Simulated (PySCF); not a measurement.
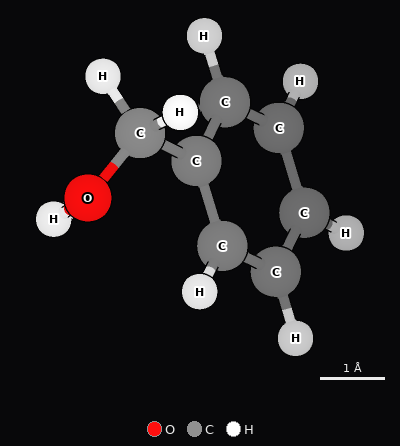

*The structure as given in the input (ball-and-stick view, seen at a tilt).*

Bond lengths as drawn: C–C 1.39 to 1.51 Å, C–H 1.09 to 1.11 Å, C–O 1.40 Å and H–O 0.96 Å.

C7H8O: NMR shielding calculation

System: C7H8O.
Method: GIAO PBE0/pcSseg-1 NMR shielding, non-relativistic, IEF-PCM water (PySCF 2.14.0).

The geometry comes from this level: PBE0-D3(BJ)/def2-SVP. Figures and captions count atoms from 1; the log counts them from 0 in places.

### Input file
```
{"job": {"xc": "PBE0", "basis": "pcSseg-1", "solvent": "water", "kind": "nmr", "pop": false}, "charge": 0, "multiplicity": 1}
O     -2.614515    -0.799070    -0.882451
C     -2.047103    -0.180181     0.237179
C     -0.549002    -0.014260     0.150972
C      0.101203     1.009046     0.847491
C      1.487501     1.136207     0.792310
C      2.241832     0.244780     0.029543
C      1.600635    -0.773387    -0.674422
C      0.214439    -0.903003    -0.612399
H     -2.382522    -0.275148    -1.657459
H     -2.291297    -0.828700     1.096602
H     -2.510711     0.803283     0.452709
H     -0.487194     1.718032     1.437950
H      1.981793     1.941435     1.341109
H      3.328579     0.346707    -0.018792
H      2.185122    -1.474773    -1.275416
H     -0.296879    -1.698317    -1.159870
```

The first line tells a small driver script what to run in PySCF; the rest is the geometry in Å.

Command:
```bash
OMP_NUM_THREADS=1 python <driver script> task.json out
```

### Output
```
coarse grid: 13648 points
cycle   1  E = -346.2078993056  dE =  1.245e+00  |g| = 6.099e-01  |ddm| = 3.823e+00
cycle   2  E = -346.1702626689  dE =  3.764e-02  |g| = 7.858e-01  |ddm| = 1.365e+00
cycle   3  E = -346.2809464020  dE = -1.107e-01  |g| = 7.431e-02  |ddm| = 8.305e-01
cycle   4  E = -346.2819713895  dE = -1.025e-03  |g| = 2.934e-02  |ddm| = 9.532e-02
cycle   5  E = -346.2821762992  dE = -2.049e-04  |g| = 8.905e-03  |ddm| = 3.737e-02
cycle   6  E = -346.2821940457  dE = -1.775e-05  |g| = 3.427e-03  |ddm| = 1.025e-02
cycle   7  E = -346.2821971015  dE = -3.056e-06  |g| = 2.893e-04  |ddm| = 3.016e-03
final grid: 132640 points
cycle   8  E = -346.3392236072  dE = -3.243e-05  |g| = 8.550e-03  |ddm| = 4.532e-02
cycle   9  E = -346.3392179399  dE =  5.667e-06  |g| = 1.045e-02  |ddm| = 1.817e-02
cycle  10  E = -346.3392401072  dE = -2.217e-05  |g| = 1.190e-03  |ddm| = 9.902e-03
cycle  11  E = -346.3392403848  dE = -2.777e-07  |g| = 1.347e-04  |ddm| = 1.125e-03
cycle  12  E = -346.3392403875  dE = -2.622e-09  |g| = 7.446e-05  |ddm| = 1.617e-04
cycle  13  E = -346.3392403888  dE = -1.346e-09  |g| = 2.425e-05  |ddm| = 8.794e-05
cycle  14  E = -346.3392403890  dE = -1.585e-10  |g| = 2.775e-06  |ddm| = 2.485e-05
```

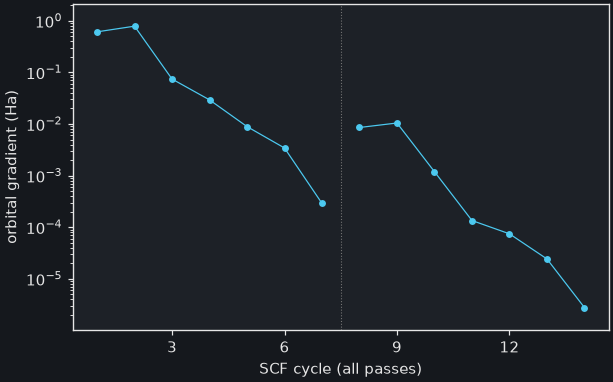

*Convergence of the self-consistent field: orbital gradient against the SCF cycle. The dotted line marks the change from a coarse to the final integration grid.*

The first 7 cycles use a coarse grid, the final grid takes over at cycle 8, and the field converges after 14 cycles in all.

```
converged SCF energy = -346.3392403890

GIAO shielding tensors (ppm)
atom      isotropic    diamagn.    paramagn.     s11        s22        s33       span
  0 O      306.504     390.481     -83.977    261.950    305.155    352.407     90.458
  1 C      117.068     239.993    -122.925     89.386    110.257    151.562     62.175
  2 C       34.534     262.759    -228.225    -62.092     -1.136    166.830    228.921
  3 C       53.356     251.147    -197.790    -50.588     40.275    170.382    220.970
  4 C       50.302     253.940    -203.638    -60.649     34.970    176.585    237.234
  5 C       51.499     253.973    -202.474    -57.803     35.890    176.410    234.212
  6 C       49.881     253.762    -203.881    -61.876     34.490    177.029    238.906
  7 C       54.019     251.190    -197.170    -55.897     35.003    182.952    238.849
  8 H       30.244      32.113      -1.869     22.625     27.321     40.785     18.161
  9 H       26.376      27.367      -0.992     22.182     26.693     30.252      8.070
 10 H       26.384      28.687      -2.303     20.448     27.161     31.544     11.096
 11 H       23.788      32.029      -8.242     20.059     23.555     27.749      7.690
 12 H       23.607      29.819      -6.212     20.187     24.292     26.341      6.153
 13 H       23.671      29.567      -5.896     20.333     24.457     26.222      5.888
 14 H       23.493      30.089      -6.595     19.994     24.053     26.433      6.439
 15 H       23.274      32.427      -9.153     19.106     21.984     28.733      9.627
```

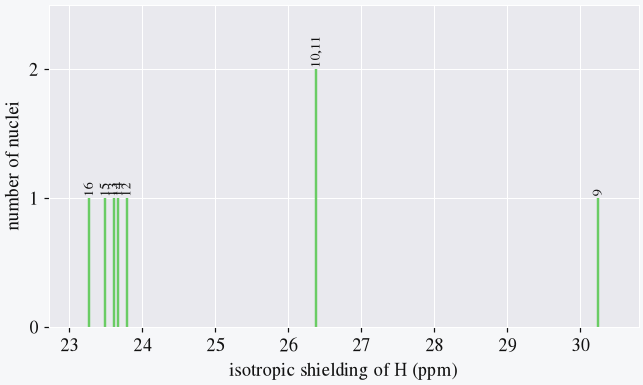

*Isotropic shieldings of the hydrogen nuclei in this fixed geometry, labelled by atom number; shielding grows to the right, so chemical shift grows to the left.*

The least shielded is H16 (23.3 ppm), the most shielded H9 (30.2 ppm).

### Key numbers

```csv
quantity,value
outcome,converged
total energy,−346.339240 hartree
HOMO,−7.12 eV
LUMO,−0.31 eV
dipole moment,1.79 D
"isotropic shielding, O",306.5 ppm
"isotropic shielding, C",34.5 to 117.1 ppm
"isotropic shielding, H",23.3 to 30.2 ppm
hardware,"1 CPU thread, shared host"
wall time,20 s
peak memory,1.1 GiB
```

Hardware used: one thread of Arm Neoverse V1. The machine was shared with other jobs.
